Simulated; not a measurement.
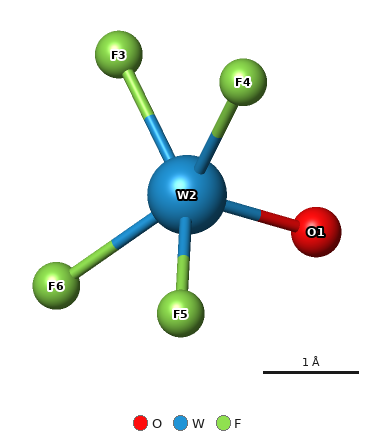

Figure 1. The input geometry (ball-and-stick view, seen at a tilt; atoms are numbered from 1 in the order of the input). Sticks mark near contacts.

**Geometry relaxation of WOF₄ (charge +1) (part 1 of 2)**

The run: geometry relaxation of WOF₄, charge +1, multiplicity 2. Method and program: wB97X-V/def2-SVP, UKS, core potentials def2-SVP.

The geometry comes from this level: PBE0-D4/def2-TZVP. Figures and captions count atoms from 1; the log counts them from 0 in places.

## Input
```yaml
crystal:
  periodic: [false, false, false]
  atoms:
    - {symbol: O, position_ang: [-1.628740, -0.246930, -0.471180]}
    - {symbol: W, position_ang: [-0.040770, -0.006180, -0.011790]}
    - {symbol: F, position_ang: [-0.123740, 1.167320, 1.412930]}
    - {symbol: F, position_ang: [0.534690, 1.440420, -1.006790]}
    - {symbol: F, position_ang: [0.958650, -1.040750, -1.171390]}
    - {symbol: F, position_ang: [0.299900, -1.313890, 1.248240]}
basis:
  gaussian:
    orbitals: def2-SVP
total_charge: 1
magnetization:
  spin_polarized: true
  initial_magnetization: 1
hamiltonian:
  xc: {name: wB97X-V}
relax: {}
```

Hardware: 1 thread of Intel Xeon @ 2.50GHz (Skylake/Cascade Lake), 96 GiB of memory available, shared host.

Command:
```bash
dft run input.yaml --threads 1 --pin off --max-ram 3480MiB --events-out events.jsonl --progress --plain --runs-dir runs
```

## What the program printed
```
The last accepted step is kept in runs//last_step.txt (removed where the run ends without a failure and the disk answers)
Functional definition: wB97X-V
  name "wB97X-V"
  parameter omega = 0.3/bohr
  parameter cx = 0.167
  parameter cx1 = 0.603
  parameter cx2 = 1.194
  parameter css0 = 0.556
  parameter css1 = -0.257
  parameter cos0 = 1.219
  parameter cos1 = -1.850
  parameter b = 6.0
  parameter c = 0.01
  exchange = spin_sum(e_x_unif_sr(omega)*poly(b97_u_x, 1 - cx, cx1, cx2)) + cx*exact_x_sr(omega) + exact_x_lr(omega)
  correlation = spin_sum(e_c_pw_same_spin*poly(b97_u_same, css0, css1))
      + integral(e_c_pw_opposite_spin*poly(b97_u_opposite, cos0, cos1)) + vv10(b, c)
1046 factors; integrals over basis functions are off by at most 1.6e-4 eV
238 factors; integrals over basis functions are off by at most 2.6e-6 eV
mean field evaluation 1: about -14701.2085 eV, gradient 6.7e1 eV
mean field evaluation 2: about -14657.5486 eV, gradient 1.4e2 eV
mean field evaluation 4: about -14717.0619 eV, gradient 4.6e0 eV
mean field evaluation 8: about -14717.1985 eV, gradient 1.5e-1 eV
mean field evaluation 16: about -14717.1988 eV, gradient 8.2e-3 eV
mean field evaluation 32: about -14717.1993 eV, gradient 5.1e-6 eV
mean field -14717.19930985 eV, -540.8470989611 hartree, gradient 5.1e-8 eV, S^2 0.761455; 6 other end points of the search recorded, 0 dependent functions left out
the calculation of the forces begins
reference -14717.19930636 eV, -540.8470988326 hartree; 29, 28 occupied and 73, 74 virtual orbitals, 1046 factors
relax step   1: F+E_penalty+E_count = -14717.19930985 eV  Δ(F+E_penalty+E_count) = +0.000e0 eV  max|allowed force component| = 9.010e0 eV/Å  Δτ_max = 0.0000 Å  (290 SCF iters, accepted)
these checks for a lower state are left out or cut short: starts, cluster_reference, orbital_swaps, neighbouring_geometries, increment
1046 factors; integrals over basis functions are off by at most 2.2e-4 eV
238 factors; integrals over basis functions are off by at most 2.5e-6 eV
mean field evaluation 64: about -14717.8396 eV, gradient 1.9e-1 eV
mean field -14717.83985153 eV, -540.8706384335 hartree, gradient 8.2e-8 eV, S^2 0.756504; 0 other end points of the search recorded, 0 dependent functions left out
[... from here on the field's lines of each further geometry are left out, up to the last ...]
relax step   2: F+E_penalty+E_count = -14717.83985153 eV  Δ(F+E_penalty+E_count) = -6.405e-1 eV  max|allowed force component| = 2.005e0 eV/Å  Δτ_max = 0.0634 Å  (139 SCF iters, accepted)
relax step   3: F+E_penalty+E_count = -14717.90620584 eV  Δ(F+E_penalty+E_count) = -6.635e-2 eV  max|allowed force component| = 1.520e-1 eV/Å  Δτ_max = 0.0566 Å  (158 SCF iters, accepted)
relax step   4: F+E_penalty+E_count = -14717.90898836 eV  Δ(F+E_penalty+E_count) = -2.783e-3 eV  max|allowed force component| = 8.949e-2 eV/Å  Δτ_max = 0.0159 Å  (141 SCF iters, accepted)
relax step   5: F+E_penalty+E_count = -14717.90921070 eV  Δ(F+E_penalty+E_count) = -2.223e-4 eV  max|allowed force component| = 1.666e-2 eV/Å  Δτ_max = 0.0042 Å  (149 SCF iters, accepted)
relax step   6: F+E_penalty+E_count = -14717.90924554 eV  Δ(F+E_penalty+E_count) = -3.483e-5 eV  max|allowed force component| = 6.304e-3 eV/Å  Δτ_max = 0.0015 Å  (134 SCF iters, accepted)
relax step   7: F+E_penalty+E_count = -14717.90928191 eV  Δ(F+E_penalty+E_count) = -3.637e-5 eV  max|allowed force component| = 9.940e-3 eV/Å  Δτ_max = 0.0016 Å  (141 SCF iters, accepted)
relax step   8: F+E_penalty+E_count = -14717.90945541 eV  Δ(F+E_penalty+E_count) = -1.735e-4 eV  max|allowed force component| = 1.670e-2 eV/Å  Δτ_max = 0.0038 Å  (146 SCF iters, accepted)
relax step   9: F+E_penalty+E_count = -14717.91127165 eV  Δ(F+E_penalty+E_count) = -1.816e-3 eV  max|allowed force component| = 6.237e-2 eV/Å  Δτ_max = 0.0169 Å  (154 SCF iters, accepted)
relax step  10: F+E_penalty+E_count = -14717.91499227 eV  Δ(F+E_penalty+E_count) = -3.721e-3 eV  max|allowed force component| = 1.221e-1 eV/Å  Δτ_max = 0.0156 Å  (151 SCF iters, accepted)
relax step  11: F+E_penalty+E_count = -14717.92187574 eV  Δ(F+E_penalty+E_count) = -6.883e-3 eV  max|allowed force component| = 1.724e-1 eV/Å  Δτ_max = 0.0229 Å  (142 SCF iters, accepted)
relax step  12: F+E_penalty+E_count = -14717.93149914 eV  Δ(F+E_penalty+E_count) = -9.623e-3 eV  max|allowed force component| = 2.152e-1 eV/Å  Δτ_max = 0.0271 Å  (140 SCF iters, accepted)
relax step  13: F+E_penalty+E_count = -14717.94411588 eV  Δ(F+E_penalty+E_count) = -1.262e-2 eV  max|allowed force component| = 2.672e-1 eV/Å  Δτ_max = 0.0318 Å  (129 SCF iters, accepted)
relax step  14: F+E_penalty+E_count = -14717.96082494 eV  Δ(F+E_penalty+E_count) = -1.671e-2 eV  max|allowed force component| = 3.314e-1 eV/Å  Δτ_max = 0.0366 Å  (94 SCF iters, accepted)
relax step  15: F+E_penalty+E_count = -14717.98332419 eV  Δ(F+E_penalty+E_count) = -2.250e-2 eV  max|allowed force component| = 4.143e-1 eV/Å  Δτ_max = 0.0420 Å  (124 SCF iters, accepted)
relax step  16: F+E_penalty+E_count = -14718.01393214 eV  Δ(F+E_penalty+E_count) = -3.061e-2 eV  max|allowed force component| = 5.186e-1 eV/Å  Δτ_max = 0.0483 Å  (119 SCF iters, accepted)
relax step  17: F+E_penalty+E_count = -14718.05538941 eV  Δ(F+E_penalty+E_count) = -4.146e-2 eV  max|allowed force component| = 6.427e-1 eV/Å  Δτ_max = 0.0554 Å  (118 SCF iters, accepted)
relax step  18: F+E_penalty+E_count = -14718.10960025 eV  Δ(F+E_penalty+E_count) = -5.421e-2 eV  max|allowed force component| = 7.699e-1 eV/Å  Δτ_max = 0.0623 Å  (115 SCF iters, accepted)
relax step  19: F+E_penalty+E_count = -14718.17448142 eV  Δ(F+E_penalty+E_count) = -6.488e-2 eV  max|allowed force component| = 8.589e-1 eV/Å  Δτ_max = 0.0672 Å  (69 SCF iters, accepted)
relax step  20: F+E_penalty+E_count = -14718.24034751 eV  Δ(F+E_penalty+E_count) = -6.587e-2 eV  max|allowed force component| = 8.529e-1 eV/Å  Δτ_max = 0.0666 Å  (52 SCF iters, accepted)
relax step  21: F+E_penalty+E_count = -14718.32409228 eV  Δ(F+E_penalty+E_count) = -8.374e-2 eV  max|allowed force component| = 8.616e-1 eV/Å  Δτ_max = 0.1973 Å  (54 SCF iters, accepted)
relax step  22: F+E_penalty+E_count = -14718.35156417 eV  Δ(F+E_penalty+E_count) = -2.747e-2 eV  max|allowed force component| = 7.855e-2 eV/Å  Δτ_max = 0.0322 Å  (51 SCF iters, accepted)
the calculation of the forces begins
reference -14718.35186864 eV, -540.8894547152 hartree; 29, 28 occupied and 73, 74 virtual orbitals, 1050 factors
relax step  23: F+E_penalty+E_count = -14718.35187213 eV  Δ(F+E_penalty+E_count) = -3.080e-4 eV  max|allowed force component| = 4.803e-3 eV/Å  Δτ_max = 0.0066 Å  (50 SCF iters, accepted)
1050 factors; integrals over basis functions are off by at most 2.4e-4 eV
238 factors; integrals over basis functions are off by at most 2.4e-6 eV
mean field evaluation 448: about -14718.3519 eV, gradient 6.3e-5 eV
```

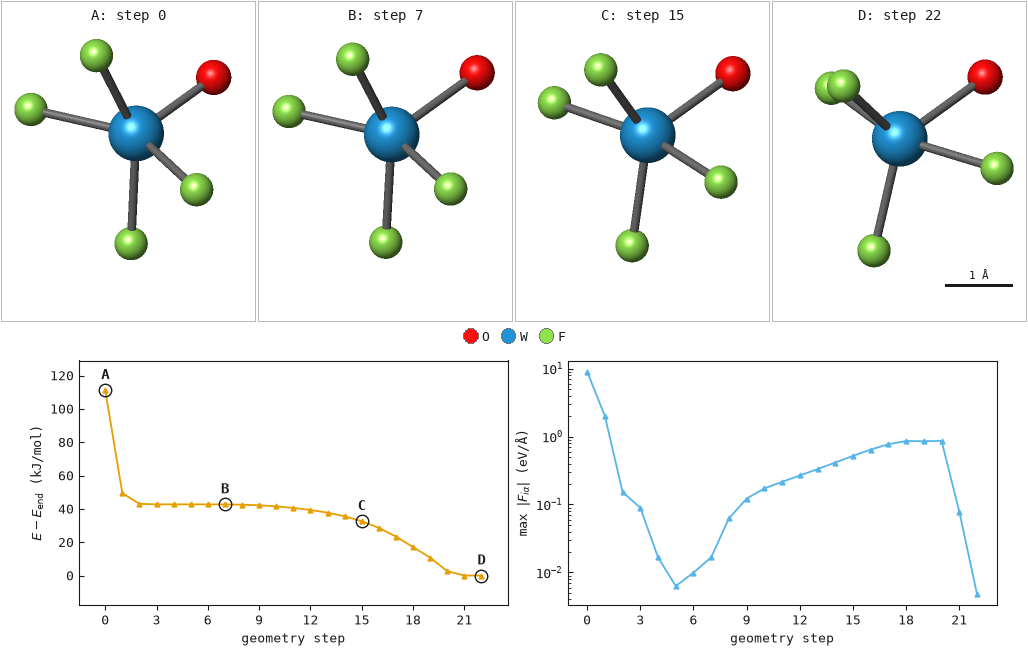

Figure 2. Frames of the relaxation (ball-and-stick view, seen at an oblique angle) above the curves, on which the letters mark them (the first geometry is step 0 here and step 1 in the log).

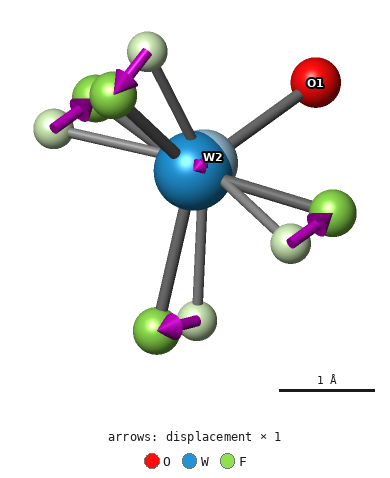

Figure 3. Start (faint) and end (solid) with the displacements as pink arrows, at true length (ball-and-stick view, seen at an oblique angle). The two geometries are laid on each other by the best rigid fit. Over 22 geometry steps the energy falls by 111.2 kJ/mol. Largest force component: 9 eV/Å at the start, 0.0048 eV/Å at the end. The largest moves after the best rigid fit, 0.63 Å, are those of F4 and F6. Largest moves by element: F 0.63 Å, W 0.16 Å, O 0.01 Å. Distances before and after: O1–W2 1.671 → 1.840 Å, W2–F3 1.848 → 1.793 Å, W2–F4 1.848 → 1.811 Å. Among the angles that change: F3–W2–F5 149.8° → 121.2°, O1–W2–F4 105.1° → 80.1°, O1–W2–F3 105.1° → 119.4°. (Atoms are counted from 1 in the order of the input.)

```
mean field -14718.35187213 eV, -540.8894548435 hartree, gradient 1.7e-5 eV, S^2 0.759375; 3 other end points of the search recorded, 0 dependent functions left out
the calculation of the forces begins
reference -14718.35186864 eV, -540.8894547152 hartree; 29, 28 occupied and 73, 74 virtual orbitals, 1050 factors
Total energy: -14718.35186864 eV, -540.8894547152 hartree
Atom 0 at    -1.637800    -0.248304    -0.473802 Å, force     0.003423     0.000514     0.000994 eV/Å
Atom 1 at     0.111325     0.016876     0.032209 Å, force    -0.004803    -0.000735    -0.001384 eV/Å
Atom 2 at     0.474328     1.106327     1.409779 Å, force     0.000830    -0.001752    -0.002107 eV/Å
Atom 3 at    -0.070078     1.352849    -1.176201 Å, force     0.000684    -0.000390     0.000644 eV/Å
Atom 4 at     1.423057    -0.818672    -0.860870 Å, force    -0.000911     0.001742     0.002082 eV/Å
Atom 5 at    -0.300842    -1.409086     1.068904 Å, force     0.000777     0.000621    -0.000229 eV/Å
Dipole moment:     0.113417     0.017195     0.032811 e Å
```

## Trajectory as extended XYZ (Å, eV, eV/Å), 23 frames, from step=1 to step=23
```
6
Properties=species:S:1:pos:R:3:forces:R:3 step=1 energy=-14717.19931
O    -1.6287   -0.2469   -0.4712   -7.2123  -1.0935  -2.0865
W    -0.0408   -0.0062   -0.0118    9.0101   1.3658   2.6064
F    -0.1237    1.1673    1.4129   -0.0619  -0.8069  -1.0816
F     0.5347    1.4404   -1.0068   -0.5500  -1.0088   0.7098
F     0.9587   -1.0408   -1.1714   -0.8367   0.6708   0.8218
F     0.2999   -1.3139    1.2482   -0.3493   0.8725  -0.9700
6
Properties=species:S:1:pos:R:3:forces:R:3 step=2 energy=-14717.83985
O    -1.6890   -0.2561   -0.4886   -2.0047  -0.3039  -0.5800
W     0.0041    0.0006    0.0012    1.9402   0.2941   0.5613
F    -0.1114    1.1603    1.3890    0.0771  -0.1376  -0.1307
F     0.5336    1.4280   -0.9821    0.0078  -0.1667   0.1201
F     0.9542   -1.0326   -1.1452   -0.0438   0.1427   0.1404
F     0.3086   -1.3003    1.2257    0.0234   0.1714  -0.1111
6
Properties=species:S:1:pos:R:3:forces:R:3 step=3 energy=-14717.90621
O    -1.7429   -0.2642   -0.5042   -0.1520  -0.0230  -0.0440
W     0.0011    0.0002    0.0003   -0.0311  -0.0047  -0.0090
F    -0.0940    1.1530    1.3875    0.0569  -0.0049  -0.0155
F     0.5480    1.4195   -0.9736    0.0398  -0.0117   0.0401
F     0.9654   -1.0209   -1.1353    0.0365   0.0191   0.0425
F     0.3223   -1.2875    1.2254    0.0499   0.0253  -0.0141
6
Properties=species:S:1:pos:R:3:forces:R:3 step=4 energy=-14717.90899
O    -1.7580   -0.2665   -0.5086    0.0279   0.0042   0.0081
W    -0.0074   -0.0011   -0.0021   -0.0895  -0.0136  -0.0259
F    -0.0862    1.1521    1.3846    0.0178  -0.0084   0.0071
F     0.5529    1.4176   -0.9677    0.0167  -0.0082   0.0004
F     0.9700   -1.0182   -1.1289    0.0157   0.0135   0.0026
F     0.3288   -1.2839    1.2228    0.0114   0.0124   0.0077
```

Timing: the run behind this (6 atoms in its input) took 30 min of wall time on one thread of Intel Xeon Platinum 8259CL (Skylake/Cascade Lake). The machine was shared, so the time is rough. The program was a development build.
